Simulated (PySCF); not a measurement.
**NMR shielding calculation of C3H12SSi2**

The run: NMR shielding calculation of C3H12SSi2. Method and program: GIAO PBE0/pcSseg-1 NMR shielding, non-relativistic, gas phase (PySCF 2.14.0).

The geometry comes from this level: GFN2-xTB. Figures and captions count atoms from 1; the log counts them from 0 in places.

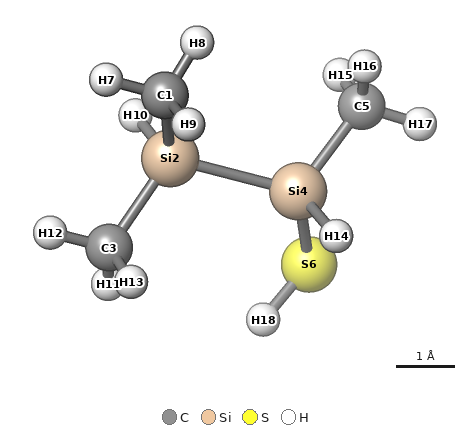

**Figure 1.** The structure as given in the input (ball-and-stick view, seen at a tilt; atoms are numbered from 1 in the order of the input). Bond lengths as drawn: C–H 1.09 Å, C–Si 1.90 to 1.91 Å, H–S 1.32 Å, H–Si 1.47 to 1.48 Å, Si–Si 2.33 Å and S–Si 2.18 Å.

**Summary**

- outcome: converged
- total energy: −1098.187158 hartree
- HOMO: −6.90 eV
- LUMO: −0.09 eV
- dipole moment: 2.31 D
- isotropic shielding, C: 191.2 to 192.7 ppm
- isotropic shielding, Si: 372.1 to 392.1 ppm
- isotropic shielding, S: 773.4 ppm
- isotropic shielding, H: 26.5 to 32.1 ppm
- hardware: 1 CPU thread, shared host
- wall time: 21 s
- peak memory: 0.86 GiB

**Input**
```
{"job": {"xc": "PBE0", "basis": "pcSseg-1", "kind": "nmr", "pop": false}, "charge": 0, "multiplicity": 1}
C      1.293837     0.634699     1.730090
Si     0.950088    -0.213432     0.061773
C      1.984629     0.650442    -1.287390
Si    -1.327721    -0.035796    -0.399853
C     -2.425042    -0.972355     0.832487
S     -1.804050    -0.968542    -2.310055
H      2.350242     0.604186     1.978704
H      0.754877     0.150040     2.538458
H      0.992129     1.678243     1.715984
H      1.425095    -1.609069     0.154225
H      1.860605     0.166377    -2.252069
H      3.044182     0.630459    -1.048456
H      1.697136     1.692221    -1.404523
H     -1.868283     1.326383    -0.543704
H     -2.142638    -2.020261     0.886389
H     -2.334305    -0.551357     1.829084
H     -3.472182    -0.931125     0.545657
H     -0.987360    -0.224797    -3.038458
```

The first line tells a small driver script what to run in PySCF; the rest is the geometry in Å.

Launch command:
```bash
OMP_NUM_THREADS=1 python <driver script> task.json out
```

**Log**
```
coarse grid: 15576 points
cycle   1  E = -1098.0738968009  dE =  1.108e-01  |g| = 5.384e-01  |ddm| = 3.645e+00
cycle   2  E = -1098.0509243670  dE =  2.297e-02  |g| = 6.123e-01  |ddm| = 1.029e+00
cycle   3  E = -1098.1508849685  dE = -9.996e-02  |g| = 2.673e-02  |ddm| = 5.762e-01
cycle   4  E = -1098.1510683630  dE = -1.834e-04  |g| = 1.314e-02  |ddm| = 5.366e-02
cycle   5  E = -1098.1511201087  dE = -5.175e-05  |g| = 2.688e-03  |ddm| = 2.085e-02
cycle   6  E = -1098.1511215578  dE = -1.449e-06  |g| = 8.688e-04  |ddm| = 3.105e-03
final grid: 133688 points
cycle   7  E = -1098.1871408272  dE = -2.587e-05  |g| = 8.340e-03  |ddm| = 2.312e-02
cycle   8  E = -1098.1871339676  dE =  6.860e-06  |g| = 9.692e-03  |ddm| = 1.694e-02
cycle   9  E = -1098.1871582065  dE = -2.424e-05  |g| = 2.980e-04  |ddm| = 9.502e-03
cycle  10  E = -1098.1871582250  dE = -1.852e-08  |g| = 8.875e-05  |ddm| = 5.013e-04
cycle  11  E = -1098.1871582268  dE = -1.854e-09  |g| = 3.798e-05  |ddm| = 1.298e-04
cycle  12  E = -1098.1871582272  dE = -3.668e-10  |g| = 6.667e-06  |ddm| = 3.908e-05
```

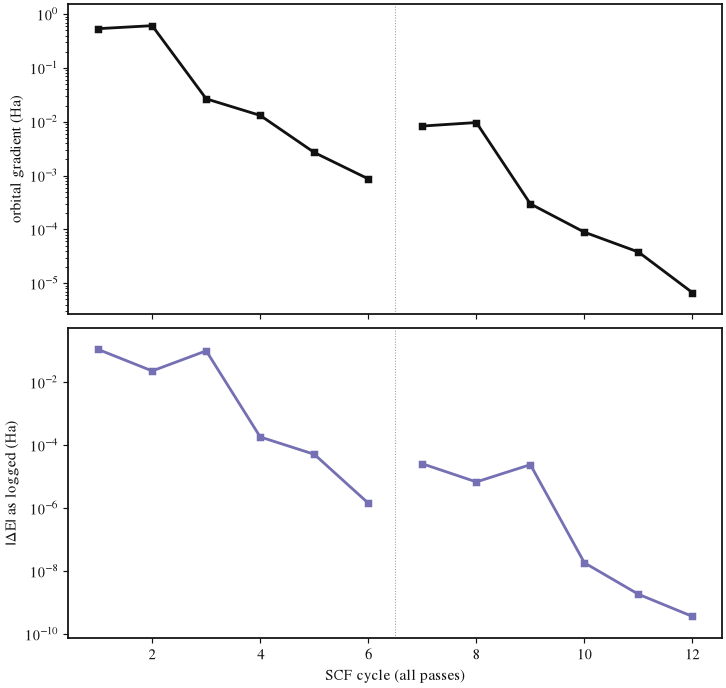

**Figure 2.** Convergence of the self-consistent field: orbital gradient and size of the energy change against the SCF cycle. The dotted line marks the change from a coarse to the final integration grid. The first 6 cycles use a coarse grid, the final grid takes over at cycle 7, and the field converges after 12 cycles in all.

```
converged SCF energy = -1098.1871582272

GIAO shielding tensors (ppm)
atom      isotropic    diamagn.    paramagn.     s11        s22        s33       span
  0 C      192.136     254.642     -62.506    188.498    192.687    195.222      6.724
  1 Si     392.070     881.897    -489.827    359.936    403.789    412.484     52.547
  2 C      192.693     254.101     -61.408    190.766    192.909    194.404      3.638
  3 Si     372.072     880.761    -508.689    339.876    379.273    397.068     57.192
  4 C      191.174     253.644     -62.470    186.508    192.131    194.883      8.375
  5 S      773.351    1058.178    -284.827    683.229    691.224    945.600    262.371
  6 H       31.448      30.195       1.254     26.439     28.581     39.325     12.886
  7 H       31.683      32.091      -0.408     26.345     29.865     38.839     12.494
  8 H       31.807      32.307      -0.500     27.731     29.476     38.214     10.483
  9 H       27.477      31.135      -3.658     25.175     25.228     32.030      6.855
 10 H       31.517      31.583      -0.066     26.095     29.983     38.473     12.378
 11 H       31.388      29.959       1.429     26.403     28.489     39.271     12.868
 12 H       31.763      32.102      -0.339     27.752     29.222     38.314     10.562
 13 H       26.507      30.779      -4.272     22.959     25.084     31.479      8.520
 14 H       31.351      31.228       0.123     27.272     28.996     37.785     10.513
 15 H       31.442      31.476      -0.033     26.138     29.290     38.899     12.761
 16 H       31.003      28.727       2.276     25.767     28.507     38.735     12.968
 17 H       32.080      32.148      -0.068     23.143     29.293     43.804     20.661
```

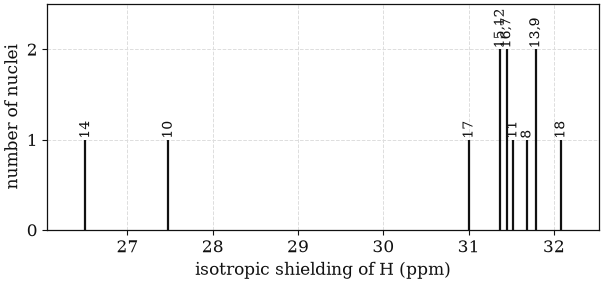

**Figure 3.** Isotropic shieldings of the hydrogen nuclei in this fixed geometry, labelled by atom number; shielding grows to the right, so chemical shift grows to the left. The least shielded is H14 (26.5 ppm), the most shielded H18 (32.1 ppm).

Hardware used: one thread of Intel Xeon Platinum 8581C. The machine was shared with other jobs.
